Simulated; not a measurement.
# Simulated STM of 2 layers of PbS on Ag(100), part 3 of 3

Wanted: filled- and empty-state images of 2 layers of PbS on Ag(100).

Plane-wave DFT, PBE-D3(BJ), built-in PAW (the session's first sound run).

So far, work function, upper face (eV): step 2 (relaxation) 3.62; step 3 (band densities for the images) 3.59.

## 4. Another functional: hamiltonian.xc = "r2scan"

This step: plane-wave DFT, r2SCAN, built-in PAW; Tersoff-Hamann images, but for the change named below.

The geometry is kept and the functional is r2SCAN; other changes against the main runs: but for the change named below files, cutoff 420 → 500 and no dispersion term, which doesn't act on the electrons.

The input, input.yaml:

```yaml
crystal:
  lattice:
    - [4.20021428, 0.0, 0.0]
    - [0.0, 4.20021428, 0.0]
    - [0.0, 0.0, 28.705]
  atoms:
    - { symbol: Ag, position: [0.0, 0.5, 0.2961156593] }
    - { symbol: Ag, position: [0.5, 0.0, 0.2961156593] }
    - { symbol: Ag, position: [0.0, 0.0, 0.3673576032] }
    - { symbol: Ag, position: [0.5, 0.5, 0.3673576032] }
    - { symbol: Ag, position: [0.0, 0.5, 0.4359884398] }
    - { symbol: Ag, position: [0.5, 0.0, 0.4359884398] }
    - { symbol: Ag, position: [0.0, 0.0, 0.5004561935] }
    - { symbol: Ag, position: [0.5, 0.5, 0.5080238236] }
    - { symbol: S, position: [0.5, 0.5, 0.6025080051] }
    - { symbol: Pb, position: [0.0, 0.0, 0.6000450004] }
    - { symbol: S, position: [0.0, 0.0, 0.6957966885] }
    - { symbol: Pb, position: [0.5, 0.5, 0.6987527625] }
kpoints:
  mp_grid: { grid: [14, 14, 1] }
hamiltonian:
  xc: r2scan
scf:
  occupations: { method: fermi_dirac, width: 0.05 }
  convergence: { dr2_threshold: 1.0e-09 }
  n_extra_bands: 25
efield:
  axis: 3
  dipole_correction: true
  ramp_position: 0.97
  ramp_width: 0.06
output:
  band_densities: [{ e_range: [-0.4, 0] }, { e_range: [0, 0.4] }]
  write_potential: true
  write_density: true
  volumetric_format: npy
```

On the command line:

```
> dft run input.yaml --threads 4 --pin off --max-ram 12288MiB --backend cpu --events-out ev --progress --plain --runs-dir out
```

Numbers of over 12 decimals in the logs are rounded to 6 here.

The log of the run:

```text
[...]
Crystal: 12 atoms, lattice volume = 506.408 Å³
Basis set: ecut = 500 eV, 12913 PW (Γ), exchange–correlation on 128×128×864 points (64 copies of the dense FFT grid, shifted against one another)
Bands: 121, of which v1, the nominal top of the filled ones, is band 96 counted from 1 (95 counted from 0)
Symmetry: 8 space group operations
[...]
k-points: 36 of 196
[...]
SCF iter   1: F=—  HF=-86485.547707 eV  |F-HF|=—  |Δ(HF+E_count)|=         —  Δρ=6.43e-3  dr2=2.55e-1  dr2_τ=1.30e-2  ethr=1.77e-3  p=0.055 e·Å  D=1.97e-2 V/Å  ΔV_dip=-0.57 eV  dr2_dipole=2.08e-6  V_vac-E_F(+/−)=3.60/4.17 eV  ⟨swp⟩=6.2  Hψ=17862  notcnv=0  defer=383
[...]
SCF iter  13: F=-86485.538108 eV  HF=-86485.538108 eV  |F-HF|=8.59e-10  |Δ(HF+E_count)|=  5.38e-10  Δρ=6.78e-8  dr2=3.06e-10  dr2_τ=9.88e-13  ethr=1.00e-12  p=0.056 e·Å  D=1.99e-2 V/Å  ΔV_dip=-0.57 eV  dr2_dipole=1.01e-10  V_vac-E_F(+/−)=3.55/4.12 eV  ⟨swp⟩=4.7  Hψ=11105  notcnv=0
SCF 1 converged in 13 iterations: F = -86485.538108 eV  dr2 = 3.06e-10
[...]
SCF converged after 13 iterations
an eigenvalue changed by more than its tolerance at an iteration that met the thresholds in force, so the SCF went on 2 times, its first undamped step at iteration 12: the last check found none over its tolerance
Free energy (F): -86485.538108 eV
[...]
Internal energy: -86485.521406 eV  (E = F + TS)
E sigma→0 (E₀):  -86485.529757 eV
Entropy (-TS):   -0.016702 eV (-1.392 meV/atom)
Fermi energy:    4.487763 eV
Dipole field:    D = 0.019937 V/Å  (p = 0.055794 e·Å, saw-weighted, corrected)
Work function:   Φ+ = 3.5486 eV   Φ− = 4.1209 eV
[...]
--- Band table (eV; the first three rows and the last of 36) ---
  k-point 0: bands = [... 92 lower, 1.5797, 2.1939, 2.8015, 4.6776, 5.9084, 6.7044, 6.7044, 7.5673, ... 21 higher]
  k-point 1: bands = [... 92 lower, 1.6788, 2.2697, 2.8118, 4.7147, 5.9657, 6.3102, 6.8170, 7.5493, ... 21 higher]
  k-point 2: bands = [... 92 lower, 1.9457, 2.4462, 2.8461, 4.8196, 5.4424, 6.1499, 6.9933, 7.1290, ... 21 higher]
  k-point 35: bands = [... 92 lower, 3.6158, 3.8187, 3.8187, 3.8602, 4.5167, 4.5167, 4.6574, 4.6948, ... 21 higher]
--- Band densities, each state counted as filled ---
  window                                       electrons  max residual (eV)  cut levels
  e_range: [-0.4, 0]                            0.897959             1.4e-6           0
  e_range: [0, 0.4]                             1.112245             4.1e-6           0
```

Elapsed: 6.9 min, on 4 threads of Arm Neoverse N1, shared host; peak memory 4.2 GiB.

This step gave:

```
energy at zero smearing        : -86485.5298 eV
work function, upper face      : 3.549 eV
work function, lower face      : 4.121 eV
dipole along the normal        : 0.05579 e·Å
decay constant at -0.4 V       : 1.170 Å⁻¹
decay constant at +0.4 V       : 0.9223 Å⁻¹
step between the vacuum levels : -0.5723 eV
```

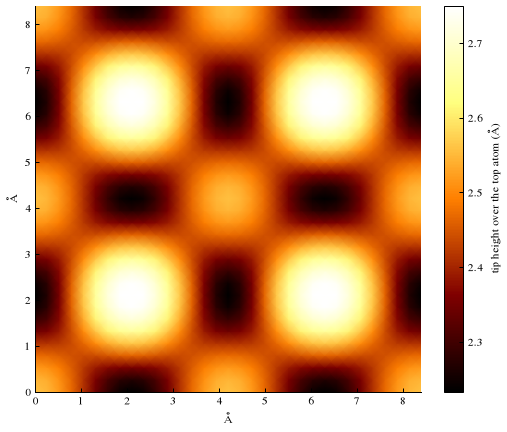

Tip height over the top atom over a1 and a2. Constant current at the density 9.810e-05 e/Å^3, sample bias -0.4 V. The cell is repeated, with its origin at the lower left corner.

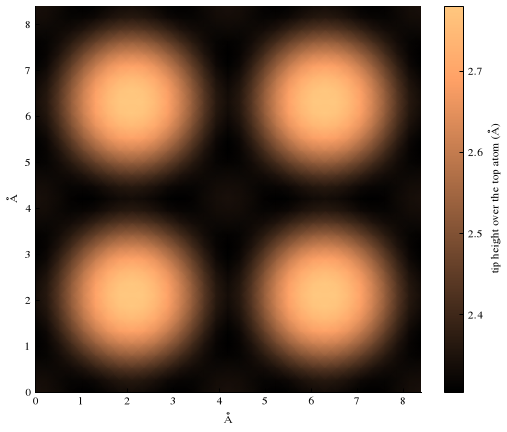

Tip height over the top atom over a1 and a2. Constant current at the density 3.108e-04 e/Å^3, sample bias +0.4 V. The cell is repeated, with its origin at the lower left corner.

The work function comes to 3.55 eV, -0.05 eV from the first level.

## 5. Another functional: hamiltonian.xc = "rpbe"

This step: plane-wave DFT, RPBE, built-in PAW; Tersoff-Hamann images, but for the change named below.

The geometry is kept and the functional is RPBE; other changes against the main runs: but for the change named below files and no dispersion term, which doesn't act on the electrons.

input.yaml, as its differences from that of step 4:

```diff
@@ -21,3 +21,3 @@
 hamiltonian:
-  xc: r2scan
+  xc: rpbe
 scf:
```

The log of the run:

```text
[...]
Crystal: 12 atoms, lattice volume = 506.408 Å³
Basis set: ecut = 420 eV, 9739 PW (Γ)
Bands: 121, of which v1, the nominal top of the filled ones, is band 96 counted from 1 (95 counted from 0)
Symmetry: 8 space group operations
[...]
k-points: 36 of 196
[...]
SCF iter   1: F=—  HF=-86443.463273 eV  |F-HF|=—  |Δ(HF+E_count)|=         —  Δρ=3.29e-3  dr2=1.50e-1  ethr=1.77e-3  p=0.055 e·Å  D=1.97e-2 V/Å  ΔV_dip=-0.57 eV  dr2_dipole=3.88e-3  V_vac-E_F(+/−)=3.42/3.99 eV  ⟨swp⟩=6.2  Hψ=17862  notcnv=0  defer=369
[...]
SCF iter  10: F=-86443.450534 eV  HF=-86443.450534 eV  |F-HF|=2.91e-10  |Δ(HF+E_count)|=   4.25e-9  Δρ=3.59e-7  dr2=5.63e-10  ethr=1.00e-12  p=0.054 e·Å  D=1.93e-2 V/Å  ΔV_dip=-0.56 eV  dr2_dipole=2.51e-12  V_vac-E_F(+/−)=3.43/3.98 eV  ⟨swp⟩=14.9  Hψ=21141  notcnv=0
SCF 1 converged in 10 iterations: F = -86443.450534 eV  dr2 = 5.63e-10
[...]
SCF converged after 10 iterations
Free energy (F): -86443.450534 eV
[...]
Internal energy: -86443.432298 eV  (E = F + TS)
E sigma→0 (E₀):  -86443.441416 eV
Entropy (-TS):   -0.018236 eV (-1.520 meV/atom)
Fermi energy:    4.622472 eV
Dipole field:    D = 0.019340 V/Å  (p = 0.054126 e·Å, saw-weighted, corrected)
Work function:   Φ+ = 3.4275 eV   Φ− = 3.9826 eV
[...]
--- Band table (eV; the first three rows and the last of 36) ---
  k-point 0: bands = [... 92 lower, 1.9929, 2.4529, 3.1272, 4.8102, 5.9574, 6.7107, 6.7107, 7.3750, ... 21 higher]
  k-point 1: bands = [... 92 lower, 2.0799, 2.5351, 3.1354, 4.8452, 6.0143, 6.3371, 6.8228, 7.3907, ... 21 higher]
  k-point 2: bands = [... 92 lower, 2.3178, 2.7317, 3.1534, 4.9441, 5.5129, 6.1944, 7.0227, 7.1329, ... 21 higher]
  k-point 35: bands = [... 92 lower, 3.7945, 3.9899, 3.9899, 4.0307, 4.6199, 4.6199, 4.7611, 4.7926, ... 21 higher]
--- Band densities, each state counted as filled ---
  window                                       electrons  max residual (eV)  cut levels
  e_range: [-0.4, 0]                            0.918367             2.3e-6           0
  e_range: [0, 0.4]                             1.173469             5.6e-5           0
```

The job ended after 2.7 min (4 threads; peak memory 2.9 GiB).

This step gave:

```yaml
energy_at_zero_smearing: -86443.4414 eV
work_function_upper_face: 3.427 eV
work_function_lower_face: 3.983 eV
dipole_along_the_normal: 0.05413 e·Å
decay_constant_at_minus_0p4_v: 1.118 Å⁻¹
decay_constant_at_plus_0p4_v: 0.8631 Å⁻¹
step_between_the_vacuum_levels: -0.5552 eV
```

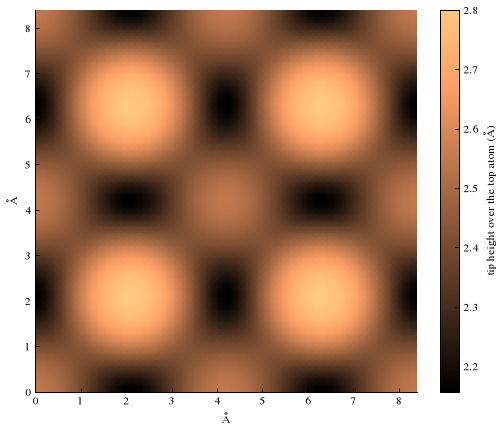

Tip height over the top atom over a1 and a2. Constant current at the density 1.165e-04 e/Å^3, sample bias -0.4 V. The cell is repeated, with its origin at the lower left corner.

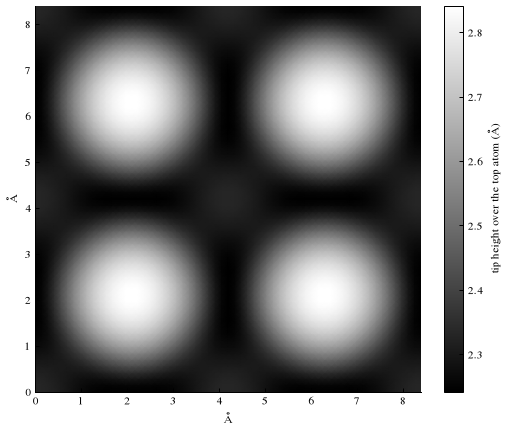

Tip height over the top atom over a1 and a2. Constant current at the density 3.837e-04 e/Å^3, sample bias +0.4 V. The cell is repeated, with its origin at the lower left corner.

The work function comes to 3.43 eV, -0.17 eV from the first level.

## 6. A changed input

This step: plane-wave DFT, PBE-D3(BJ), built-in PAW; Tersoff-Hamann images.

A run with a changed input: it repeats the earlier run that gave the images with kpoints.mp_grid.grid from [14, 14, 1] to [4, 4, 1]; its output block differs too.

input.yaml, as its differences from that of step 5:

```diff
@@ -19,5 +19,6 @@
 kpoints:
-  mp_grid: { grid: [14, 14, 1] }
+  mp_grid: { grid: [4, 4, 1] }
 hamiltonian:
-  xc: rpbe
+  xc: pbe
+  dispersion: d3bj
 scf:
```

The log of the run:

```text
[...]
Crystal: 12 atoms, lattice volume = 506.408 Å³
Basis set: ecut = 420 eV, 9739 PW (Γ)
Bands: 121, of which v1, the nominal top of the filled ones, is band 96 counted from 1 (95 counted from 0)
Symmetry: 8 space group operations
[...]
k-points: 6 of 16
[...]
SCF iter   1: F=—  HF=-86346.679308 eV  |F-HF|=—  |Δ(HF+E_count)|=         —  Δρ=1.37e-3  dr2=9.92e-2  ethr=1.77e-3  p=0.055 e·Å  D=1.97e-2 V/Å  ΔV_dip=-0.57 eV  dr2_dipole=4.82e-4  V_vac-E_F(+/−)=3.37/3.93 eV  ⟨swp⟩=7.2  Hψ=3158  notcnv=0  defer=52
[...]
SCF iter  11: F=-86346.682646 eV  HF=-86346.682646 eV  |F-HF|=3.64e-10  |Δ(HF+E_count)|=  5.09e-10  Δρ=1.77e-7  dr2=2.22e-10  ethr=1.00e-12  p=0.064 e·Å  D=2.27e-2 V/Å  ΔV_dip=-0.65 eV  dr2_dipole=2.68e-11  V_vac-E_F(+/−)=3.34/3.99 eV  ⟨swp⟩=14.5  Hψ=3236  notcnv=0
SCF 1 converged in 11 iterations: F = -86346.682646 eV  dr2 = 2.22e-10
[...]
SCF converged after 11 iterations
Free energy (F): -86346.682646 eV
[...]
Internal energy: -86346.651358 eV  (E = F + TS)
E sigma→0 (E₀):  -86346.667002 eV
Entropy (-TS):   -0.031289 eV (-2.607 meV/atom)
Fermi energy:    4.673685 eV
Dipole field:    D = 0.022726 V/Å  (p = 0.063600 e·Å, saw-weighted, corrected)
Work function:   Φ+ = 3.3384 eV   Φ− = 3.9907 eV
[...]
--- Band table (eV; the first three rows and the last of 6) ---
  k-point 0: bands = [... 92 lower, 1.8601, 2.2756, 2.9699, 4.6392, 5.7964, 6.5405, 6.5405, 7.3031, ... 21 higher]
  k-point 1: bands = [... 92 lower, 2.6262, 2.7695, 3.2042, 3.9430, 5.0523, 5.5494, 6.3612, 6.5299, ... 21 higher]
  k-point 2: bands = [... 92 lower, 2.7470, 2.9669, 3.3121, 3.3270, 4.7307, 4.7778, 5.2334, 5.4715, ... 21 higher]
  k-point 5: bands = [... 92 lower, 3.6351, 3.8273, 3.8273, 3.8730, 4.4794, 4.4794, 4.6147, 4.6402, ... 21 higher]
--- Band densities, each state counted as filled ---
  window                                       electrons  max residual (eV)  cut levels
  e_range: [-0.4, 0]                            0.625000             3.1e-6           0
  e_range: [0, 0.4]                             2.500000             1.8e-5           0
```

Wall time 23 s (4 threads); peak memory 1.4 GiB; 88 s of CPU time.

| quantity | this run | earlier run | difference |
| --- | --- | --- | --- |
| work function, upper face (eV) | 3.338 | 3.594 | -0.26 |
| work function, lower face (eV) | 3.991 | 4.187 | -0.20 |
| dipole along the normal (e·Å) | 0.06360 | 0.05780 | 0.0058 |
| decay constant at -0.4 V (Å⁻¹) | 0.8522 | 1.145 | -0.29 |
| decay constant at +0.4 V (Å⁻¹) | 0.8969 | 0.8982 | -0.0013 |
| corrugation at +0.4 V, setpoint from 2.5 Å (Å) | 0.4492 | 0.5544 | -0.11 |

What moves beyond 0.01 in its unit (for the dipole 0.5 % and 5e-5 e·Å, for corrugations under 0.1 Å a tenth of their size): decay constant at -0.4 V (-0.293 Å⁻¹), work function, upper face (-0.256 eV), dipole along the normal (+0.0058 e·Å), work function, lower face (-0.196 eV) and corrugation at +0.4 V, setpoint from 2.5 Å (-0.105 Å).

The change shows in the results, which are not taken further.

## 7. Summary of results

- work function: 3.59 eV
- filled states, sample bias -0.05 V, setpoint the mean density at 2.5 Å: corrugation 0.88 Å, highest over Pb
- filled states, sample bias -0.05 V, setpoint the mean density at 4 Å: corrugation 0.34 Å, highest over Pb
- filled states, sample bias -0.4 V, setpoint the mean density at 2.5 Å: corrugation 0.60 Å, highest over Pb
- filled states, sample bias -0.4 V, setpoint the mean density at 4 Å: corrugation 0.23 Å, highest over Pb
- filled states, sample bias -1.2 V, setpoint the mean density at 2.5 Å: corrugation 0.65 Å, highest over Pb
- filled states, sample bias -1.2 V, setpoint the mean density at 4 Å: corrugation 0.23 Å, highest over Pb
- empty states, sample bias +0.05 V, setpoint the mean density at 4 Å: corrugation 0.40 Å, highest over S
- empty states, sample bias +0.4 V, setpoint the mean density at 2.5 Å: corrugation 0.55 Å, highest over Pb
- empty states, sample bias +0.4 V, setpoint the mean density at 4 Å: corrugation 0.21 Å, highest over Pb
- empty states, sample bias +1.2 V, setpoint the mean density at 2.5 Å: corrugation 0.59 Å, highest over Pb
- empty states, sample bias +1.2 V, setpoint the mean density at 4 Å: corrugation 0.25 Å, highest over Pb

In words: The bright spots lie over Pb in the filled states and over S or, by bias and height, over Pb in the empty states, with corrugations from 0.21 to 0.88 Å. Between 3 and 5 Å the density falls as exp(−2κz) with κ from 0.90 to 1.20 Å⁻¹, so the current drops by a factor of 6.0 to 11 per ångström. Windows of 0.1 eV or less hold few states of the mesh, so their images are sensitive to sampling. The Tersoff-Hamann model takes an s-wave tip and leaves out forces between tip and sample. Images nearer than 3 Å are at the edge of what it can describe. The metal is strained in the plane to fit the layer, and one registry was run. Spin-orbit coupling is left out, which matters for the bands of elements this heavy.

[Logs are printed without paths, hosts, clocks, repeated set-up lines and the standing remarks that a program may print on its own settings, such as how far it seeks lower states.]

[Hosts, paths, dates, database ids (printed as entryN), source tags and the programs' standing remarks are cut or masked in the printed files.]
